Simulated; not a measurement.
# Band structure of 1T-NiI₂ under honeycomb ZnS by spin

1T-NiI₂ under honeycomb ZnS, with a = 3.884 Å in the plane. Calculated with the PBE+U functional (a plane-wave cutoff of 420 eV and 12 × 12 × 1 k-points). The cell of 5 atoms carries a moment of 2.00 μB. Zero is the Fermi level, the same for both spins.

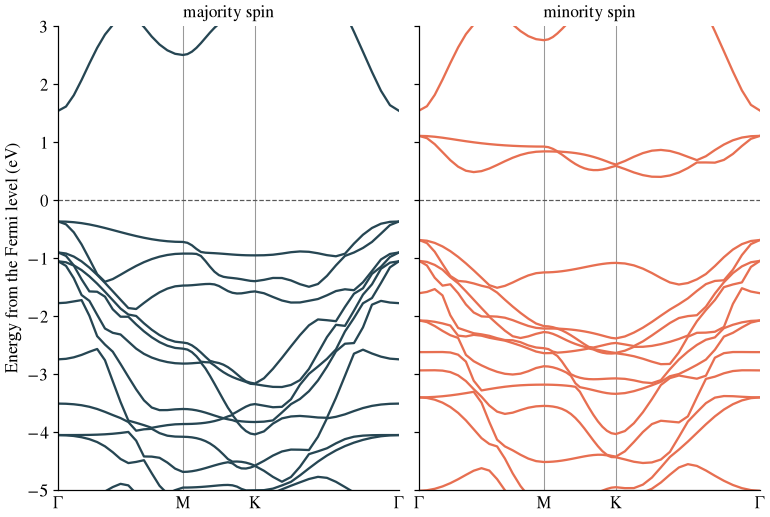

The majority spin has a gap of 1.91 eV at the Fermi level on these lines, from −0.37 to 1.54 eV. The minority spin has a gap of 1.09 eV at the Fermi level on these lines, from −0.68 to 0.40 eV. The bands are those of this one magnetic state; whether another order of the moments lies lower isn't tested here. Spin–orbit coupling is left out.

Measured cost: 59 s on 4 threads of Arm Neoverse V1, shared host (SCF, bands and DOS, PBE+U-D4, spin-polarised, ZnNiSI2, 5 atoms, k-mesh 12×12×1, cutoff 420 eV).
